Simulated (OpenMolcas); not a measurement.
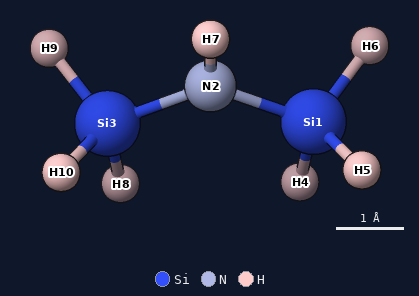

Figure 1. The structure (ball-and-stick view, seen at a tilt; atoms are numbered from 1 in the order of the input). Bond lengths as drawn: H–N 1.01 Å, H–Si 1.48 to 1.49 Å and N–Si 1.73 Å.

# Excited-state calculation, with input and output: Si$_{2}$NH$_{7}$ (part 1 of 3)

System: Si$_{2}$NH$_{7}$.
Method: CASSCF/ANO-RCC-VDZP, DKH2, PCM solvent methylenechloride (OpenMolcas 26.06).

The geometry comes from this level: PBE0-D4/def2-TZVP.

The input
```
>>> EXPORT MOLCAS_PRINT=2
&GATEWAY
COORD
10
angstrom
Si      -1.042800       0.758390      -0.879990
N        0.119990       0.500410       0.368670
Si       0.995830      -0.935260       0.755390
H       -1.373610      -0.567260      -1.458240
H       -0.532280       1.645360      -1.962590
H       -2.274280       1.393560      -0.336440
H        0.361990       1.317290       0.912940
H        0.403090      -2.042290      -0.034740
H        0.897240      -1.243020       2.208320
H        2.444830      -0.827180       0.426680
BASIS=ANO-RCC-VDZP
GROUP=NoSym
RICD
RF-INPUT
PCM-Model
Solvent=methylenechloride
End of RF-Input
&SEWARD
&RASSCF
FILEORB=$CurrDir/step2.RasOrb
SPIN=1
NACTEL=4 0 0
INACTIVE=19
RAS2=4
CIROOT=2 2 1
ORBLISTING=NoCore
RFROOT=1
```

Machine: 1 thread of Intel Xeon (Granite Rapids), 64 GiB of memory available, shared host.

Launched with:
```bash
export MOLCAS_MEM=1860
pymolcas step10.input > step10.log
```

Log
```
--- Start Module: gateway ---

                                              &GATEWAY

                       available to each process: 1.9 GB of memory, 1 thread

++    Symmetry information:
      ---------------------

                    Character Table for C1

                             E
                    a        1  x, y, xy, Rz, z, xz, Ry, yz, Rx, I
--

++    Basis set information:
      ----------------------

      Basis set label: SI.ANO-RCC...4S3P1D.

      Electronic valence basis set:
      ------------------
      Associated Effective Charge  14.000000 au
      Associated Actual Charge     14.000000 au
      Nuclear Model: Point charge

      Shell  nPrim  nBasis  Cartesian Spherical Contaminant
         s      17       4        X
         p      12       3        X
         d       5       1                 X

      Basis set label: N.ANO-RCC...3S2P1D.

      Electronic valence basis set:
      ------------------
      Associated Effective Charge   7.000000 au
      Associated Actual Charge      7.000000 au
      Nuclear Model: Point charge

      Shell  nPrim  nBasis  Cartesian Spherical Contaminant
         s      14       3        X
         p       9       2        X
         d       4       1                 X

      Basis set label: SI.ANO-RCC...4S3P1D.

      Electronic valence basis set:
      ------------------
      Associated Effective Charge  14.000000 au
      Associated Actual Charge     14.000000 au
      Nuclear Model: Point charge

      Shell  nPrim  nBasis  Cartesian Spherical Contaminant
         s      17       4        X
         p      12       3        X
         d       5       1                 X

      Basis set label: H.ANO-RCC...2S1P.

      Electronic valence basis set:
      ------------------
      Associated Effective Charge   1.000000 au
      Associated Actual Charge      1.000000 au
      Nuclear Model: Point charge

      Shell  nPrim  nBasis  Cartesian Spherical Contaminant
         s       8       2        X
         p       4       1        X
--

++    Molecular structure info:
      -------------------------

                    ************************************************
                    **** Cartesian Coordinates / bohr, angstrom ****
                    ************************************************

     Center  Label                x              y              z                     x              y              z
        1      SI1             -1.970606       1.433149      -1.662940             -1.042800       0.758390      -0.879990
        2      N2               0.226748       0.945638       0.696685              0.119990       0.500410       0.368670
        3      SI3              1.881846      -1.767385       1.427480              0.995830      -0.935260       0.755390
        4      H4              -2.595747      -1.071966      -2.755674             -1.373610      -0.567260      -1.458240
        5      H5              -1.005863       3.109280      -3.708758             -0.532280       1.645360      -1.962590
        6      H6              -4.297766       2.633447      -0.635779             -2.274280       1.393560      -0.336440
        7      H7               0.684062       2.489317       1.725207              0.361990       1.317290       0.912940
        8      H8               0.761730      -3.859369      -0.065649              0.403090      -2.042290      -0.034740
        9      H9               1.695538      -2.348967       4.173120              0.897240      -1.243020       2.208320
       10      H10              4.620059      -1.563144       0.806308              2.444830      -0.827180       0.426680

                    ***************************************
                    *    InterNuclear Distances / bohr    *
                    ***************************************

               1 SI1           2 N2            3 SI3           4 H4            5 H5            6 H6
    1 SI1      0.000000
    2 N2       3.260961        0.000000
    3 SI3      5.885194        3.260967        0.000000
    4 H4       2.803653        4.894486        6.166946        0.000000
    5 H5       2.815228        5.060495        7.648638        4.573720        0.000000
    6 H6       2.812729        5.009530        7.862059        4.595749        4.528381        0.000000
    7 H7       4.431963        1.910481        4.432025        6.596831        5.724349        5.514856
    8 H8       6.166664        4.894430        2.803657        5.126256        8.059695        8.251073
    9 H9       7.861591        5.009727        2.812736        8.249488        9.960624        9.158038
   10 H10      7.649303        5.060354        2.815205        8.062061        8.594671        9.960853

               7 H7            8 H8            9 H9           10 H10
    7 H7       0.000000
    8 H8       6.596894        0.000000
    9 H9       5.515828        4.595702        0.000000
   10 H10      5.723538        4.573802        4.528329        0.000000

                    *******************************************
                    *    InterNuclear Distances / angstrom    *
                    *******************************************

               1 SI1           2 N2            3 SI3           4 H4            5 H5            6 H6
    1 SI1      0.000000
    2 N2       1.725626        0.000000
    3 SI3      3.114311        1.725629        0.000000
    4 H4       1.483629        2.590050        3.263407        0.000000
    5 H5       1.489755        2.677898        4.047485        2.420308        0.000000
    6 H6       1.488432        2.650929        4.160422        2.431966        2.396316        0.000000
    7 H7       2.345294        1.010983        2.345327        3.490893        3.029195        2.918336
    8 H8       3.263258        2.590021        1.483631        2.712698        4.265007        4.366280
    9 H9       4.160175        2.651033        1.488436        4.365441        5.270935        4.846225
   10 H10      4.047837        2.677824        1.489742        4.266259        4.548104        5.271057

               7 H7            8 H8            9 H9           10 H10
    7 H7       0.000000
    8 H8       3.490926        0.000000
    9 H9       2.918851        2.431941        0.000000
   10 H10      3.028766        2.420352        2.396289        0.000000

                    **************************************
                    *    Valence Bond Angles / degree    *
                    **************************************
                          Atom centers                 Phi
                      4 H4       1 SI1      5 H5       108.98
                      4 H4       1 SI1      6 H6       109.82
                      5 H5       1 SI1      6 H6       107.15
                      8 H8       3 SI3      9 H9       109.82
                      8 H8       3 SI3     10 H10      108.98
                      9 H9       3 SI3     10 H10      107.15
--

            Nuclear Potential Energy            156.90359034 au

--- Stop Module: gateway /rc=_RC_ALL_IS_WELL_ ---

--- Start Module: seward ---

                                              &SEWARD

                       available to each process: 1.9 GB of memory, 1 thread

               SEWARD will generate:
                  Multipole Moment integrals up to order  2
                  Kinetic Energy integrals
                  Nuclear Attraction integrals (point charge)
                  One-Electron Hamiltonian integrals
                  Velocity integrals
                  Relativistic Douglas-Kroll-Hess integrals:
                    - Parametrization         : EXP
                    - DKH order of Hamiltonian: 2
                    - DKH order of Properties : 0
                         - multipole moment operators
                         - electric potential operators
                         - contact operators
                  Reaction Field integrals (PCM)
                  Orbital angular momentum around (  0.0072   0.0425   0.0351 )
                  Velocity quadrupole around (  0.0072   0.0425   0.0351 )
                  Atomic mean-field integrals
                  RI decomposed two-electron repulsion integrals stored Cholesky style
                   - acCD auxiliary basis
                   - CD Threshold:   1.00E-04

                   Integrals are discarded if absolute value <: 1.00E-14
                   Integral cutoff threshold is set to       <: 1.00E-16

            Nuclear Potential Energy            156.90359034 au

      Basis set specifications :
      Symmetry species         a
      Basis functions           85

--- Stop Module: seward /rc=_RC_ALL_IS_WELL_ ---
--- Module seward spent 1 second ---

--- Start Module: rasscf ---

                                              &RASSCF

                       available to each process: 1.9 GB of memory, 1 thread

      Header of the ONEINT file:
      --------------------------

      OrdInt status: non-squared

      Cartesian coordinates in angstrom:
      -----------------------------------------------------
      No.  Label        X            Y            Z
      -----------------------------------------------------
       1   SI1       -1.04280000   0.75839000  -0.87999000
       2   N2         0.11999000   0.50041000   0.36867000
       3   SI3        0.99583000  -0.93526000   0.75539000
       4   H4        -1.37361000  -0.56726000  -1.45824000
       5   H5        -0.53228000   1.64536000  -1.96259000
       6   H6        -2.27428000   1.39356000  -0.33644000
       7   H7         0.36199000   1.31729000   0.91294000
       8   H8         0.40309000  -2.04229000  -0.03474000
       9   H9         0.89724000  -1.24302000   2.20832000
      10   H10        2.44483000  -0.82718000   0.42668000
      -----------------------------------------------------
      Nuclear repulsion energy =  156.90359034

++    Wave function specifications:
      -----------------------------

      Number of closed shell electrons          38
      Number of electrons in active shells       4
      Max number of holes in RAS1 space          0
      Max nr of electrons in RAS3 space          0
      Number of inactive orbitals               19
      Number of active orbitals                  4
      Number of secondary orbitals              62
      Spin quantum number                      0.0
      State symmetry                             1
--

++    Orbital specifications:
      -----------------------

      Symmetry species                           1
                                                 a
      Frozen orbitals                            0
      Inactive orbitals                         19
      Active orbitals                            4
      RAS1 orbitals                              0
      RAS2 orbitals                              4
      RAS3 orbitals                              0
      Secondary orbitals                        62
      Deleted orbitals                           0
      Number of basis functions                 85
--

++    CI expansion specifications:
      ----------------------------

      Number of CSFs                            20
      Number of spin combinations               21
      Number of determinants                    36
      Number of root(s) required                 2
      Root chosen for geometry opt.              2
      CI roots used                              1     2
      weights                                0.500 0.500
      highest root included in the CI            2
      max. size of the explicit Hamiltonian     20
--

++    Optimization specifications:
      ----------------------------

      RASSCF algorithm: LK RI/DF
      Maximum number of macro iterations       200
      Maximum number of SX iterations          100
      Threshold for RASSCF energy            1.000E-08
      Threshold for max MO rotation          1.000E-01
      Threshold for max BLB element          1.000E-04
      Level shift parameter                  5.000E-01
      Make Quasi-Newton update

      Polarizable Continuum Model (PCM) activated
      Solvent: methylenechloride
      Version: Dielectric
      Average area for surface element on the cavity boundary: 0.4000 angstrom^2
      Minimum radius for added spheres: 0.2000 angstrom
      Calculation type: equilibrium

      Reaction field from state:            1
--

      The MO-coefficients are taken from the file:
      step2.RasOrb
      Title: RASSCF average (pseudo-natural) orbitals

      Total molecular charge    0.00

      ************************************************************************************************************************
      *                                            Wave function control section                                             *
      ************************************************************************************************************************

                                         RASSCF iterations: Energy and convergence statistics
                                         ----------------------------------------------------

          iter iter root      energy       change     param      element    value   shift minimum  type update hh:mm:ss
 Nr of preliminary CI iterations:   1
        1   1    8    0  -637.70131969    0.00E+00   1.95E-02   19  56 1  5.00E-02*  0.24   0.00    SX    NO    0:00:00
        2   1   10    0  -637.71343894   -1.21E-02*  1.24E-02   18  54 1 -1.57E-02*  0.24   0.00    SX    NO    0:00:00
        3   1    8    0  -637.71600320   -2.56E-03*  1.05E-02   19  30 1 -6.86E-03*  0.24   0.00    SX    NO    0:00:00
        4   1    8    0  -637.71674543   -7.42E-04*  7.71E-03   19  30 1 -3.98E-03*  0.24   0.00    SX    NO    0:00:00
        5   1    8    0  -637.71703121   -2.86E-04*  1.66E-02   19  30 1 -2.32E-03*  0.24   1.39    QN   YES    0:00:00
        6   1    7    0  -637.71730130   -2.70E-04* -5.52E-03   22  26 1 -6.71E-04*  0.24   1.07    QN   YES    0:00:00
        7   1    7    0  -637.71735132   -5.00E-05*  8.12E-03   17  29 1  7.45E-04*  0.24   1.12    QN   YES    0:00:00
        8   1    7    0  -637.71740605   -5.47E-05*  3.63E-03   17  29 1  6.92E-04*  0.24   1.06    QN   YES    0:00:00
        9   1    7    0  -637.71742192   -1.59E-05* -1.64E-03   17  29 1  3.05E-04*  0.24   1.05    QN   YES    0:00:00
       10   1    6    0  -637.71742803   -6.11E-06*  8.67E-04   17  21 1  1.35E-04*  0.24   1.03    QN   YES    0:00:00
       11   1    6    0  -637.71743173   -3.70E-06*  6.46E-04   19  30 1 -1.04E-04*  0.24   1.02    QN   YES    0:00:00
       12   1    6    0  -637.71743461   -2.89E-06* -2.98E-04   19  30 1 -7.05E-05   0.24   1.01    QN   YES    0:00:00
       13   1    5    0  -637.71743601   -1.40E-06*  1.57E-04   17  29 1 -2.52E-05   0.24   1.00    QN   YES    0:00:00
       14   1    5    0  -637.71743641   -3.95E-07*  7.84E-05   22  24 1 -1.04E-05   0.24   1.00    QN   YES    0:00:00
       15   1    5    0  -637.71743648   -7.32E-08*  7.91E-05   19  30 1  8.54E-06   0.24   1.01    QN   YES    0:00:00
       16   1    4    0  -637.71743651   -3.46E-08* -7.64E-05   22  24 1 -5.61E-06   0.24   1.01    QN   YES    0:00:00
       17   1    4    0  -637.71743656   -4.15E-08*  5.07E-05   17  40 1  3.70E-06   0.24   1.00    QN   YES    0:00:00
       18   1    4    0  -637.71743659   -3.33E-08*  2.23E-05   16  28 1 -2.23E-06   0.24   1.00    QN   YES    0:00:00
       19   1    4    0  -637.71743661   -2.28E-08* -1.25E-05   19  30 1 -1.36E-06   0.24   1.00    QN   YES    0:00:00
       20   1    3    0  -637.71743663   -1.38E-08* -8.94E-06   18  54 1  7.73E-07   0.24   1.00    QN   YES    0:00:00
       21   1    3    0  -637.71743664   -1.00E-08*  4.13E-06   16  28 1  5.78E-07   0.24   1.00    QN   YES    0:00:00
       22   1    3    0  -637.71743664   -5.44E-09  -1.94E-06   16  28 1  3.07E-07   0.24   1.00    QN   YES    0:00:00
      Convergence after 22 iterations
       23   1    3    0  -637.71743664   -2.64E-09  -1.94E-06   18  54 1 -1.58E-07   0.24   1.00    QN   YES    0:00:00

      ************************************************************************************************************************
                                                      Wave function printout:
                       occupation of active orbitals, and spin coupling of open shells (u,d: Spin up or down)
      ************************************************************************************************************************

      Note: transformation to natural orbitals
      has been made, which may change the order of the CSFs.

      printout of CI-coefficients larger than  0.05 for root  1
      energy=    -637.828212
      conf/sym  1111     Coeff  Weight
             1  2200  -0.99553 0.99108
            14  0202   0.08486 0.00720

      printout of CI-coefficients larger than  0.05 for root  2
      energy=    -637.606662
      conf/sym  1111     Coeff  Weight
             2  2ud0   0.99465 0.98933
            19  0ud2  -0.08710 0.00759

      Natural orbitals and occupation numbers for root  1
      sym 1:   1.982842   1.999819   0.000169   0.017170

      Natural orbitals and occupation numbers for root  2
      sym 1:   1.981234   1.004089   0.996404   0.018273
```

Timing: the OpenMolcas run behind this (10 atoms in its input) took 22 s of wall time on one thread of Intel Xeon 6975P-C (Granite Rapids). The machine was shared with other jobs, which can slow a run.
